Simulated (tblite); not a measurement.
Frequency calculation, with input and output: C3H2AgFN (charge +1)

C3H2AgFN, charge +1, computed with GFN2-xTB harmonic vibrations, gas phase (tblite 0.8.0).

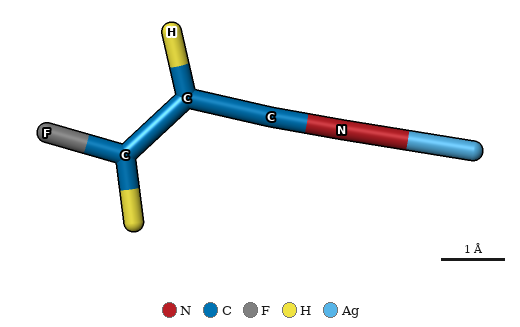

**Figure 1.** The structure (stick view, seen on its broad side). Sticks mark near contacts.

### Summary

```tsv
quantity	value
outcome	converged
total energy	−503.4712 eV
zero-point energy	26.5270 kcal/mol
hardware	1 CPU thread, shared host
peak memory	0.4 GiB
```

### Input file
```
{"job": {"kind": "ir", "xc": "GFN2-xTB", "basis": "xTB"}, "charge": 1, "multiplicity": 1}
N      2.552145    -0.302210    -0.093082
C      1.439237     0.010202    -0.053820
C      0.131448     0.446586    -0.001789
C     -0.933682    -0.372512    -0.024842
F     -2.141982     0.107541     0.029773
H     -0.006657     1.521485     0.064114
H     -0.900258    -1.454570    -0.086932
Ag     4.602751    -0.842255    -0.162649
```

The first line tells a small driver script what to run in tblite; the rest is the geometry in Å.

Launched with:
```bash
OMP_NUM_THREADS=1 python <driver script> task.json out
```

### Log
```
mode    cm-1     km/mol
  1      60.9      1.13
  2      69.1      1.88
  3     165.2     10.99
  4     190.0     29.32
  5     205.0     22.96
  6     428.2      1.07
  7     495.7      2.53
  8     549.1      8.91
  9     761.7     27.02
 10     917.3     51.03
 11    1037.8     18.76
 12    1180.0     87.41
 13    1218.2     45.48
 14    1247.5     65.42
 15    1630.5    504.14
 16    2317.9    614.55
 17    3028.6     33.98
 18    3053.0     11.52
ZPE 110.988  H(298)-E 132.136  G(298)-E 24.970 kJ/mol  S 359.44 J/(mol K)
```

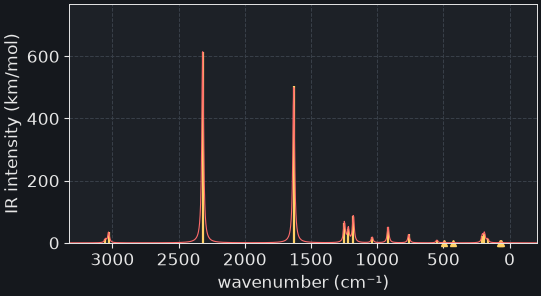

**Figure 2.** Harmonic infrared spectrum, unscaled: sticks (degenerate modes added up, dark ones marked on the axis) with a Lorentzian envelope of 16 cm⁻¹ full width, scaled to the tallest stick. 18 modes from 61 to 3053 cm⁻¹, none imaginary. The strongest line is at 2318 cm⁻¹ (615 km/mol).

Timing: the GFN2-xTB harmonic vibrations run behind this (8 atoms in its input) needed 0.14 s of wall time on one thread of Arm Neoverse V2. The machine was shared, so the time is rough.
